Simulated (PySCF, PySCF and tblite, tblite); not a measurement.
# C5H7FSe: telling isomers apart by computed NMR

Can the signals of one isomer of C5H7FSe be assigned among several candidates?

Programs: PySCF 2.14.0 with density-fitted response routines of our own, and tblite 0.8.0. All values are computed, except where a source is named. Atoms count from 0 throughout.

## 1. The starting structure

14 atoms, charge 0, multiplicity 1; geometry from: UFF geometry. This is the first candidate.

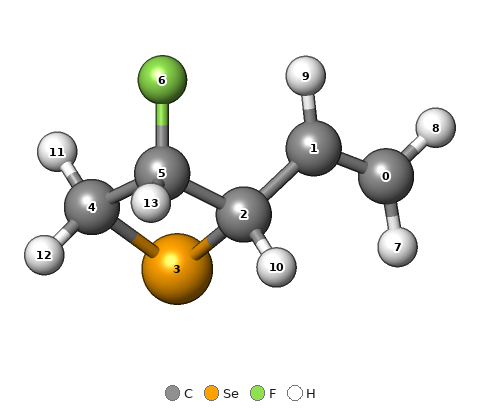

The starting geometry (carbon grey, selenium orange, fluorine green, hydrogen white), atoms numbered.

## 2. GFN2-xTB relaxation, isomer A, conformer 1

Job settings and geometry (Å):

```
{"job": {"xc": "GFN2-xTB", "basis": "xTB", "kind": "relax"}, "charge": 0, "multiplicity": 1}
C     -2.446300    -0.219800     0.451600
C     -1.253900     0.361600     0.455400
C     -0.189900    -0.034900    -0.543400
Se     0.476600    -1.819200    -0.215100
C      1.969400    -0.585800    -0.098700
C      1.152000     0.667900    -0.399300
F      1.222100     1.562800     0.659200
H     -2.695400    -0.977200    -0.273500
H     -3.200600     0.075800     1.179200
H     -1.058800     1.125000     1.209900
H     -0.586800     0.056700    -1.587900
H      2.415600    -0.580000     0.911800
H      2.714800    -0.787500    -0.890000
H      1.480500     1.154200    -1.346500
```

Launch:

```
OMP_NUM_THREADS=1 python ens_run.py task.json out
```

This one command runs the whole study; its stages follow in the order run.

The log of the run:

```text
step      E/eV     max force
  0    -601.85782    2.289
  1    -601.97447    0.951
  2    -602.02254    0.531
  3    -602.03574    0.506
  4    -602.04593    0.361
  5    -602.05428    0.277
  6    -602.05878    0.159
  7    -602.06098    0.124
  8    -602.06294    0.112
  9    -602.06465    0.119
 10    -602.06594    0.095
 11    -602.06676    0.081
 12    -602.06751    0.086
 13    -602.06846    0.127
 14    -602.06955    0.122
 15    -602.07057    0.080
 16    -602.07143    0.081
 17    -602.07222    0.077
 18    -602.07299    0.085
 19    -602.07360    0.065
 20    -602.07402    0.070
 21    -602.07441    0.069
 22    -602.07488    0.072
 23    -602.07544    0.088
 24    -602.07596    0.068
 25    -602.07636    0.059
 26    -602.07667    0.051
 27    -602.07699    0.060
 28    -602.07743    0.077
 29    -602.07813    0.071
 30    -602.07927    0.090
 31    -602.08107    0.126
 32    -602.08336    0.161
 33    -602.08575    0.157
 34    -602.08895    0.163
 35    -602.09272    0.162
 36    -602.09666    0.250
 37    -602.09611    0.488
 38    -602.10425    0.173
 39    -602.10920    0.148
 40    -602.12316    0.399
 41    -602.12871    0.295
 42    -602.13568    0.187
 43    -602.14082    0.257
 44    -602.14428    0.255
 45    -602.14832    0.199
 46    -602.15422    0.230
 47    -602.15664    0.154
 48    -602.15832    0.127
 49    -602.16058    0.172
 50    -602.16251    0.140
 51    -602.16542    0.134
 52    -602.16696    0.149
 53    -602.16785    0.126
 54    -602.16853    0.061
 55    -602.16894    0.044
 56    -602.16915    0.050
 57    -602.16936    0.040
 58    -602.16936    0.040
 59    -602.16941    0.033
 60    -602.16948    0.029
 61    -602.16953    0.017
 62    -602.16956    0.015
 63    -602.16959    0.023
 64    -602.16963    0.027
 65    -602.16967    0.018
 66    -602.16969    0.016
 67    -602.16972    0.012
 68    -602.16974    0.018
 69    -602.16977    0.016
 70    -602.16980    0.021
 71    -602.16983    0.018
 72    -602.16985    0.011
 73    -602.16987    0.010
 74    -602.16988    0.008
 75    -602.16989    0.009
 76    -602.16989    0.006
 77    -602.16990    0.007
 78    -602.16990    0.007
 79    -602.16991    0.007
 80    -602.16991    0.007
 81    -602.16992    0.005
 82    -602.16992    0.005
 83    -602.16993    0.004
 84    -602.16993    0.005
 85    -602.16993    0.006
 86    -602.16994    0.008
 87    -602.16994    0.007
 88    -602.16995    0.007
 89    -602.16995    0.007
 90    -602.16996    0.005
 91    -602.16996    0.008
 92    -602.16997    0.010
 93    -602.16998    0.010
 94    -602.16999    0.008
 95    -602.17000    0.006
 96    -602.17000    0.007
 97    -602.17001    0.005
 98    -602.17001    0.005
 99    -602.17001    0.004
100    -602.17002    0.006
101    -602.17002    0.007
102    -602.17002    0.004
```

The energy fell by 0.312 eV, and the atoms moved 0.55 Å (root mean square).

GFN2-xTB relaxation, isomer A, conformer 2:

Job settings and geometry (Å):

```
{"job": {"xc": "GFN2-xTB", "basis": "xTB", "kind": "relax"}, "charge": 0, "multiplicity": 1}
C      1.641700     0.056800     1.145500
C      1.519300    -0.400000    -0.096300
C      0.306000    -0.243300    -0.936800
Se    -0.274500     1.676800    -1.233900
C     -1.588600     0.840500    -0.013600
C     -1.053500    -0.558900    -0.283900
F     -0.958000    -1.322300     0.852800
H      0.849900     0.609400     1.649700
H      2.542700    -0.109900     1.711000
H      2.345600    -0.935500    -0.573300
H      0.431200    -0.741900    -1.898800
H     -1.418400     1.158600     1.013700
H     -2.626400     1.008800    -0.292800
H     -1.696200    -1.122300    -0.970200
```

The log of the run:

```text
step      E/eV     max force
  0    -602.07012    0.432
  1    -602.07448    0.214
  2    -602.07636    0.172
  3    -602.07689    0.106
  4    -602.07710    0.048
  5    -602.07722    0.025
  6    -602.07725    0.020
  7    -602.07727    0.014
  8    -602.07729    0.015
  9    -602.07732    0.015
 10    -602.07735    0.018
 11    -602.07738    0.020
 12    -602.07743    0.020
 13    -602.07749    0.023
 14    -602.07756    0.028
 15    -602.07763    0.030
 16    -602.07770    0.026
 17    -602.07776    0.023
 18    -602.07784    0.024
 19    -602.07792    0.025
 20    -602.07800    0.025
 21    -602.07808    0.021
 22    -602.07818    0.027
 23    -602.07831    0.039
 24    -602.07853    0.055
 25    -602.07887    0.060
 26    -602.07942    0.075
 27    -602.08022    0.116
 28    -602.08145    0.128
 29    -602.08252    0.178
 30    -602.08468    0.258
 31    -602.08745    0.200
 32    -602.09094    0.122
 33    -602.09186    0.277
 34    -602.09445    0.101
 35    -602.09583    0.063
 36    -602.09742    0.069
 37    -602.09840    0.079
 38    -602.09947    0.088
 39    -602.10032    0.086
 40    -602.10096    0.067
 41    -602.10150    0.083
 42    -602.10212    0.061
 43    -602.10280    0.053
 44    -602.10302    0.047
 45    -602.10342    0.046
 46    -602.10383    0.057
 47    -602.10440    0.054
 48    -602.10485    0.048
 49    -602.10514    0.041
 50    -602.10531    0.034
 51    -602.10548    0.035
 52    -602.10563    0.025
 53    -602.10574    0.029
 54    -602.10578    0.025
 55    -602.10587    0.020
 56    -602.10593    0.017
 57    -602.10597    0.012
 58    -602.10599    0.011
 59    -602.10600    0.010
 60    -602.10602    0.009
 61    -602.10605    0.012
 62    -602.10608    0.012
 63    -602.10611    0.013
 64    -602.10613    0.012
 65    -602.10616    0.012
 66    -602.10618    0.015
 67    -602.10621    0.015
 68    -602.10624    0.015
 69    -602.10628    0.019
 70    -602.10632    0.020
 71    -602.10637    0.016
 72    -602.10640    0.016
 73    -602.10643    0.013
 74    -602.10645    0.010
 75    -602.10647    0.008
 76    -602.10647    0.006
 77    -602.10648    0.005
 78    -602.10648    0.006
 79    -602.10648    0.006
 80    -602.10648    0.005
 81    -602.10649    0.004
```

Gain 0.036 eV; displacement 0.36 Å root mean square.

## 3. Shieldings, isomer A, conformer 1: PBE0/pcSseg-1

Job settings and geometry (Å):

```
{"job": {"xc": "PBE0", "basis": "pcSseg-1", "kind": "nmr", "pop": true}, "charge": 0, "multiplicity": 1}
C     -2.444532     0.019822     0.480476
C     -1.123805    -0.005685     0.552590
C     -0.248640    -0.179988    -0.622125
Se     0.805856    -1.912709    -0.514370
C      1.990257    -0.426664     0.043395
C      1.067362     0.606345    -0.584316
F      0.990937     1.775809     0.133877
H     -2.962785    -0.081150    -0.459190
H     -3.056141     0.147253     1.356305
H     -0.620613     0.100286     1.503816
H     -0.800202    -0.106332    -1.559855
H      2.010397    -0.352616     1.129975
H      3.000880    -0.472211    -0.355182
H      1.390351     0.887368    -1.592725
```

The log of the run:

```text
coarse grid: 55840 points
cycle   1  E = -2695.1334481624  dE = -1.385e-01  |g| = 8.218e-01  |ddm| = 3.559e+00
cycle   2  E = -2695.1004895660  dE =  3.296e-02  |g| = 8.023e-01  |ddm| = 9.445e-01
cycle   3  E = -2695.1850814073  dE = -8.459e-02  |g| = 2.034e-01  |ddm| = 7.320e-01
cycle   4  E = -2695.1917685144  dE = -6.687e-03  |g| = 4.286e-02  |ddm| = 1.860e-01
cycle   5  E = -2695.1920265651  dE = -2.581e-04  |g| = 1.657e-02  |ddm| = 4.520e-02
cycle   6  E = -2695.1920980066  dE = -7.144e-05  |g| = 3.705e-03  |ddm| = 1.914e-02
cycle   7  E = -2695.1921012476  dE = -3.241e-06  |g| = 1.138e-03  |ddm| = 4.222e-03
final grid: 118328 points
cycle   8  E = -2695.1921562120  dE =  9.816e-08  |g| = 1.415e-03  |ddm| = 3.090e-03
cycle   9  E = -2695.1921557577  dE =  4.543e-07  |g| = 1.940e-03  |ddm| = 3.086e-03
cycle  10  E = -2695.1921566885  dE = -9.308e-07  |g| = 2.926e-04  |ddm| = 1.838e-03
cycle  11  E = -2695.1921567095  dE = -2.107e-08  |g| = 3.032e-05  |ddm| = 2.617e-04
cycle  12  E = -2695.1921567096  dE = -1.037e-10  |g| = 6.006e-06  |ddm| = 2.272e-05
converged SCF energy = -2695.1921567096

GIAO shielding tensors (ppm)
atom      isotropic    diamagn.    paramagn.     s11        s22        s33       span
  0 C       62.708     252.500    -189.792    -49.770     78.449    159.445    209.216
  1 C       42.507     253.588    -211.081    -83.327     48.776    162.073    245.400
  2 C      124.983     247.827    -122.844    108.752    119.218    146.979     38.228
  3 Se    1557.604    2998.865   -1441.261    586.819   1714.640   2371.353   1784.534
  4 C      151.881     250.087     -98.206    129.287    141.175    185.182     55.895
  5 C       99.407     239.738    -140.331     68.378     82.491    147.351     78.973
  6 F      327.269     473.795    -146.526    211.610    361.804    408.392    196.782
  7 H       26.188      30.513      -4.325     22.314     25.266     30.985      8.671
  8 H       26.173      28.727      -2.554     22.951     24.949     30.619      7.668
  9 H       24.878      30.754      -5.876     21.336     23.790     29.507      8.171
 10 H       27.351      32.104      -4.753     23.224     26.081     32.749      9.524
 11 H       27.821      29.340      -1.519     23.923     25.933     33.608      9.685
 12 H       28.445      28.617      -0.172     23.986     25.548     35.801     11.815
 13 H       26.109      29.024      -2.915     22.444     26.982     28.901      6.457
```

Run time: 35 s. Hardware: 1 thread of Intel Xeon Platinum 8488C, shared host; peak memory 0.86 GiB.

This run: HOMO -6.43 eV, LUMO -0.98 eV; dipole 0.50 D.

## 4. Shieldings, isomer A, conformer 2: PBE0/pcSseg-1

Job settings and geometry (Å):

```
{"job": {"xc": "PBE0", "basis": "pcSseg-1", "kind": "nmr", "pop": false}, "charge": 0, "multiplicity": 1}
C      1.572303    -0.102968     1.213409
C      1.502746    -0.220456    -0.103480
C      0.279499    -0.356361    -0.922296
Se    -0.347710     1.470369    -1.571711
C     -1.491073     0.907071    -0.059014
C     -1.083147    -0.544346    -0.248298
F     -1.081364    -1.287550     0.906857
H      0.709571    -0.136196     1.854405
H      2.523749     0.000569     1.706355
H      2.410438    -0.188080    -0.694447
H      0.448701    -1.024193    -1.768781
H     -1.105219     1.330217     0.867004
H     -2.549181     1.129003    -0.175231
H     -1.768557    -1.060368    -0.931530
```

The log of the run:

```text
coarse grid: 55840 points
cycle   1  E = -2695.1305222742  dE = -1.311e-01  |g| = 8.204e-01  |ddm| = 3.575e+00
cycle   2  E = -2695.0969940934  dE =  3.353e-02  |g| = 7.993e-01  |ddm| = 9.340e-01
cycle   3  E = -2695.1813050026  dE = -8.431e-02  |g| = 2.069e-01  |ddm| = 7.319e-01
cycle   4  E = -2695.1884423102  dE = -7.137e-03  |g| = 4.586e-02  |ddm| = 1.977e-01
cycle   5  E = -2695.1887883369  dE = -3.460e-04  |g| = 1.799e-02  |ddm| = 4.913e-02
cycle   6  E = -2695.1888703972  dE = -8.206e-05  |g| = 3.626e-03  |ddm| = 1.825e-02
cycle   7  E = -2695.1888733390  dE = -2.942e-06  |g| = 1.153e-03  |ddm| = 4.104e-03
final grid: 118328 points
cycle   8  E = -2695.1888816224  dE =  7.524e-08  |g| = 1.400e-03  |ddm| = 3.264e-03
cycle   9  E = -2695.1888811723  dE =  4.501e-07  |g| = 1.911e-03  |ddm| = 3.190e-03
cycle  10  E = -2695.1888820867  dE = -9.143e-07  |g| = 2.976e-04  |ddm| = 1.910e-03
cycle  11  E = -2695.1888821088  dE = -2.217e-08  |g| = 2.471e-05  |ddm| = 2.704e-04
cycle  12  E = -2695.1888821089  dE = -1.041e-10  |g| = 5.232e-06  |ddm| = 1.932e-05
converged SCF energy = -2695.1888821089

GIAO shielding tensors (ppm)
atom      isotropic    diamagn.    paramagn.     s11        s22        s33       span
  0 C       64.811     254.369    -189.557    -39.401     66.773    167.061    206.462
  1 C       42.852     253.199    -210.348    -80.710     53.537    155.729    236.439
  2 C      128.817     249.561    -120.744    104.523    123.805    158.123     53.600
  3 Se    1486.363    2999.260   -1512.897    490.384   1737.294   2231.412   1741.028
  4 C      151.154     249.621     -98.467    127.038    142.188    184.237     57.199
  5 C      100.426     238.516    -138.090     66.914     82.399    151.966     85.052
  6 F      330.259     474.077    -143.818    219.644    383.157    387.977    168.333
  7 H       25.583      31.476      -5.893     22.250     24.015     30.484      8.235
  8 H       26.244      28.292      -2.048     24.216     25.069     29.448      5.232
  9 H       25.239      29.810      -4.571     22.645     25.217     27.855      5.210
 10 H       27.366      30.799      -3.433     23.054     25.561     33.482     10.428
 11 H       27.596      29.686      -2.090     24.209     25.554     33.025      8.816
 12 H       28.352      28.854      -0.503     23.757     25.661     35.637     11.880
 13 H       25.946      28.609      -2.663     21.689     27.442     28.708      7.018
```

It took 35 s on 1 thread of Intel Xeon Platinum 8488C, shared host; peak memory 0.8 GiB.

This run: HOMO -6.39 eV, LUMO -1.02 eV; dipole 0.35 D.

## 5. Couplings, isomer A, conformer 1: B3LYP/6-31G*+pcJ-1

Job settings and geometry (Å):

```
{"job": {"xc": "B3LYP", "basis": {"default": "6-31G*", "H": "pcJ-1", "F": "pcJ-1"}, "nuclei": ["H", "F", "P", "Si", "B"], "kind": "j"}, "charge": 0, "multiplicity": 1}
C     -2.444532     0.019822     0.480476
C     -1.123805    -0.005685     0.552590
C     -0.248640    -0.179988    -0.622125
Se     0.805856    -1.912709    -0.514370
C      1.990257    -0.426664     0.043395
C      1.067362     0.606345    -0.584316
F      0.990937     1.775809     0.133877
H     -2.962785    -0.081150    -0.459190
H     -3.056141     0.147253     1.356305
H     -0.620613     0.100286     1.503816
H     -0.800202    -0.106332    -1.559855
H      2.010397    -0.352616     1.129975
H      3.000880    -0.472211    -0.355182
H      1.390351     0.887368    -1.592725
```

The log of the run:

```text
coarse grid: 55840 points
cycle   1  E = -2695.7775653344  dE = -5.337e-02  |g| = 5.681e-01  |ddm| = 3.454e+00
cycle   2  E = -2695.7343935328  dE =  4.317e-02  |g| = 7.929e-01  |ddm| = 9.634e-01
cycle   3  E = -2695.8364217225  dE = -1.020e-01  |g| = 9.224e-02  |ddm| = 5.792e-01
cycle   4  E = -2695.8380273130  dE = -1.606e-03  |g| = 3.388e-02  |ddm| = 1.227e-01
cycle   5  E = -2695.8382559465  dE = -2.286e-04  |g| = 1.328e-02  |ddm| = 4.115e-02
cycle   6  E = -2695.8382985173  dE = -4.257e-05  |g| = 5.506e-03  |ddm| = 1.877e-02
cycle   7  E = -2695.8383055159  dE = -6.999e-06  |g| = 6.007e-04  |ddm| = 4.863e-03
final grid: 118328 points
cycle   8  E = -2695.8383324035  dE = -5.068e-08  |g| = 6.991e-04  |ddm| = 2.444e-03
cycle   9  E = -2695.8383322796  dE =  1.239e-07  |g| = 9.796e-04  |ddm| = 1.858e-03
cycle  10  E = -2695.8383325332  dE = -2.536e-07  |g| = 1.371e-04  |ddm| = 1.062e-03
cycle  11  E = -2695.8383325372  dE = -3.980e-09  |g| = 2.984e-05  |ddm| = 1.315e-04
cycle  12  E = -2695.8383325374  dE = -1.919e-10  |g| = 7.702e-06  |ddm| = 2.957e-05
converged SCF energy = -2695.8383325374

Indirect spin-spin couplings (Hz)
  i      j    bonds     total        FC       PSO       DSO        SD
  6 F    9 H    4      2.367     1.981    -0.582     1.137    -0.170
  6 F   10 H    3      1.841     0.279     2.233    -0.791     0.120
  6 F   11 H    3     19.900    18.067     1.451     0.666    -0.284
  6 F   12 H    3      2.714     1.348     2.031    -0.775     0.111
  6 F   13 H    2     59.456    57.336     6.379    -0.550    -3.709
  7 H    8 H    2     -0.102     0.510     2.817    -3.429         -
  7 H    9 H    3     16.344    17.732     1.591    -2.980         -
  7 H   10 H    4      0.194    -0.652    -1.217     2.063         -
  7 H   11 H    6     -0.386    -0.003     0.636    -1.020         -
  7 H   12 H    6     -0.371     0.171     0.739    -1.280         -
  8 H    9 H    3     11.443    11.722     0.035    -0.315         -
  8 H   10 H    4     -0.795    -0.366     0.972    -1.401         -
  8 H   11 H    6     -0.152    -0.025     0.314    -0.440         -
  8 H   12 H    6     -0.306     0.167     0.745    -1.217         -
  9 H   10 H    3     11.164    11.842     1.689    -2.367         -
  9 H   11 H    5      1.109     0.064    -1.433     2.478         -
  9 H   12 H    5     -0.392    -0.066     0.744    -1.070         -
  9 H   13 H    4     -0.818    -0.439     1.269    -1.648         -
 10 H   11 H    4     -1.577    -0.763     1.323    -2.137         -
 10 H   12 H    4      1.012     1.679     1.063    -1.730         -
 10 H   13 H    3      9.222     8.463    -0.389     1.147         -
 11 H   12 H    2     -9.621    -9.950     1.863    -1.535         -
 11 H   13 H    3      8.979     9.516     1.677    -2.214         -
 12 H   13 H    3      9.265     8.672    -0.174     0.766         -
```

Wall time 52 s (1 thread of Intel Xeon Platinum 8488C, shared host); peak memory 0.94 GiB.

Key values: HOMO -6.05 eV, LUMO -1.04 eV; dipole 0.46 D.

## 6. Couplings, isomer A, conformer 2: B3LYP/6-31G*+pcJ-1

Job settings and geometry (Å):

```
{"job": {"xc": "B3LYP", "basis": {"default": "6-31G*", "H": "pcJ-1", "F": "pcJ-1"}, "nuclei": ["H", "F", "P", "Si", "B"], "kind": "j"}, "charge": 0, "multiplicity": 1}
C      1.572303    -0.102968     1.213409
C      1.502746    -0.220456    -0.103480
C      0.279499    -0.356361    -0.922296
Se    -0.347710     1.470369    -1.571711
C     -1.491073     0.907071    -0.059014
C     -1.083147    -0.544346    -0.248298
F     -1.081364    -1.287550     0.906857
H      0.709571    -0.136196     1.854405
H      2.523749     0.000569     1.706355
H      2.410438    -0.188080    -0.694447
H      0.448701    -1.024193    -1.768781
H     -1.105219     1.330217     0.867004
H     -2.549181     1.129003    -0.175231
H     -1.768557    -1.060368    -0.931530
```

The log of the run:

```text
coarse grid: 55840 points
cycle   1  E = -2695.7743600635  dE = -4.627e-02  |g| = 5.645e-01  |ddm| = 3.453e+00
cycle   2  E = -2695.7305006812  dE =  4.386e-02  |g| = 7.876e-01  |ddm| = 9.450e-01
cycle   3  E = -2695.8324986065  dE = -1.020e-01  |g| = 9.470e-02  |ddm| = 5.760e-01
cycle   4  E = -2695.8342340343  dE = -1.735e-03  |g| = 3.722e-02  |ddm| = 1.330e-01
cycle   5  E = -2695.8345333631  dE = -2.993e-04  |g| = 1.400e-02  |ddm| = 4.400e-02
cycle   6  E = -2695.8345782660  dE = -4.490e-05  |g| = 5.348e-03  |ddm| = 1.698e-02
cycle   7  E = -2695.8345848045  dE = -6.538e-06  |g| = 5.659e-04  |ddm| = 4.751e-03
final grid: 118328 points
cycle   8  E = -2695.8345965432  dE = -1.061e-07  |g| = 6.711e-04  |ddm| = 2.769e-03
cycle   9  E = -2695.8345964020  dE =  1.412e-07  |g| = 9.921e-04  |ddm| = 1.889e-03
cycle  10  E = -2695.8345966606  dE = -2.586e-07  |g| = 1.609e-04  |ddm| = 1.077e-03
cycle  11  E = -2695.8345966666  dE = -5.945e-09  |g| = 3.297e-05  |ddm| = 1.668e-04
cycle  12  E = -2695.8345966668  dE = -2.556e-10  |g| = 6.856e-06  |ddm| = 3.076e-05
converged SCF energy = -2695.8345966668

Indirect spin-spin couplings (Hz)
  i      j    bonds     total        FC       PSO       DSO        SD
  6 F    7 H    5      5.060     5.301    -2.846     2.150     0.455
  6 F    8 H    5      1.866     2.202     0.363    -0.779     0.079
  6 F    9 H    4     -0.998    -0.627     0.844    -1.180    -0.034
  6 F   10 H    3      2.879     1.147     2.306    -0.720     0.146
  6 F   11 H    3     14.667    12.796     1.519     0.582    -0.229
  6 F   12 H    3      0.706    -0.917     2.093    -0.645     0.174
  6 F   13 H    2     61.333    59.401     6.140    -0.455    -3.753
  7 H    8 H    2     -1.049    -0.567     2.576    -3.057         -
  7 H    9 H    3     18.000    19.357     1.556    -2.914         -
  7 H   10 H    4     -2.130    -1.740     0.985    -1.374         -
  7 H   11 H    6      1.062    -0.051    -1.820     2.933         -
  8 H    9 H    3     13.053    13.337     0.053    -0.337         -
  8 H   10 H    4     -1.107    -0.683     1.040    -1.464         -
  8 H   12 H    6     -0.357     0.082     0.852    -1.291         -
  8 H   13 H    5     -0.338     0.149     1.106    -1.593         -
  9 H   10 H    3      7.383     6.765    -0.017     0.635         -
  9 H   11 H    5     -0.349     0.006     0.648    -1.003         -
  9 H   12 H    5     -0.864    -0.062     1.075    -1.876         -
  9 H   13 H    4      0.405     0.823     1.098    -1.517         -
 10 H   11 H    4     -1.619    -0.812     1.314    -2.121         -
 10 H   12 H    4      1.022     1.722     1.117    -1.816         -
 10 H   13 H    3      9.192     8.384    -0.446     1.255         -
 11 H   12 H    2     -8.804    -9.143     1.840    -1.501         -
 11 H   13 H    3     10.260    10.817     1.679    -2.236         -
 12 H   13 H    3      9.185     8.586    -0.182     0.781         -
```

It took 60 s on 1 thread of Intel Xeon Platinum 8488C, shared host; peak memory 1 GiB.

This run: HOMO -6.00 eV, LUMO -1.06 eV; dipole 0.32 D.

(Part 1 of 4 ends here.)
